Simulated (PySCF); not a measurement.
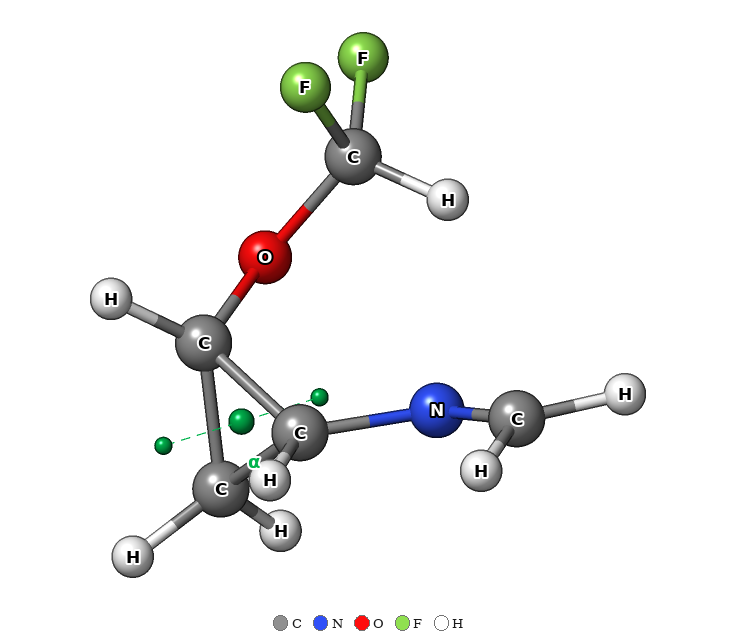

The small points mark where nucleus-independent chemical shifts (NICS) were computed: at the centre of each lettered ring and 1 Å above and below it. Geometry: a frame of a GFN2-xTB molecular-dynamics simulation, not a minimum. Properties computed with GIAO PBE0/pcSseg-1 NMR shielding, non-relativistic, gas phase (PySCF 2.14.0).

Give NICS(0), NICS(1) and the out-of-plane component NICS(1)zz for each ring (means of the two sides).

```json
{"ring": "α", "members": "C3", "NICS(0)": "−34.9", "NICS(1)": "−6.3", "NICS(1)zz": "−18.0"}
```

Values in ppm.

Timing: the PBE0/pcSseg-1 NMR shielding run behind this (16 atoms in its input) took 79 s of wall time on one thread (processor not recorded).
